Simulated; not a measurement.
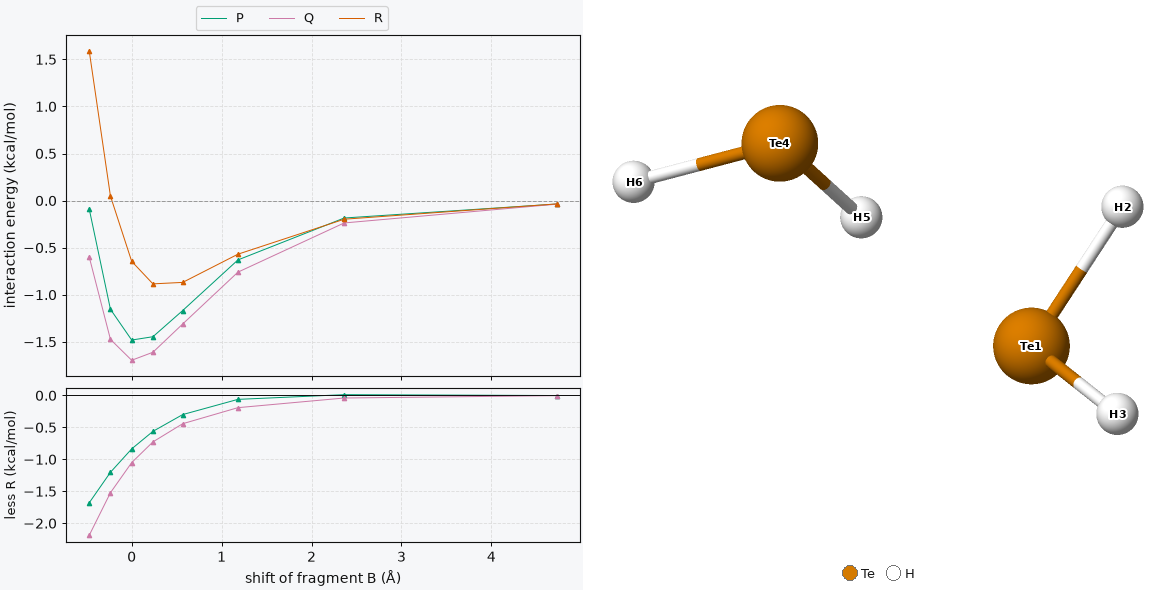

Interaction curve of the pair H₂Te (A) and H₂Te (B), SMILES [TeH2].[TeH2], from the arrangement drawn (closest contact, H···H pairs aside, Te1···H5 3.07 Å; others can bind more strongly), without the energy that it costs to deform the partners. Def2-TZVPPD, cores frozen in correlated methods. Fragment B of a pair is moved rigidly from the minimum (PBE0-D4/def2-TZVP) along the line between the fragments' mean atom positions; interaction energies with counterpoise. On heavy atoms the filled d shell below the valence is correlated. Straight lines join the computed points.

Question: The curves are B3LYP-D4, CCSD(T) and PBE0-D4. Which is which?

Answer: P: B3LYP-D4 (−0.09 kcal/mol at −0.47 Å); Q: PBE0-D4 (−0.60 kcal/mol at −0.47 Å); R: CCSD(T) (1.59 kcal/mol at −0.47 Å).

Note: spin-orbit coupling is left out, and with Te it can shift these energies; core potentials past krypton.

Run times: 180 of the runs behind this (inputs of 3 to 6 atoms) took 0.2 to 61 s of wall time each (median 1.4 s), on 4 threads of Arm Neoverse V2. The hosts were shared, so the times are rough. The program was a development build.
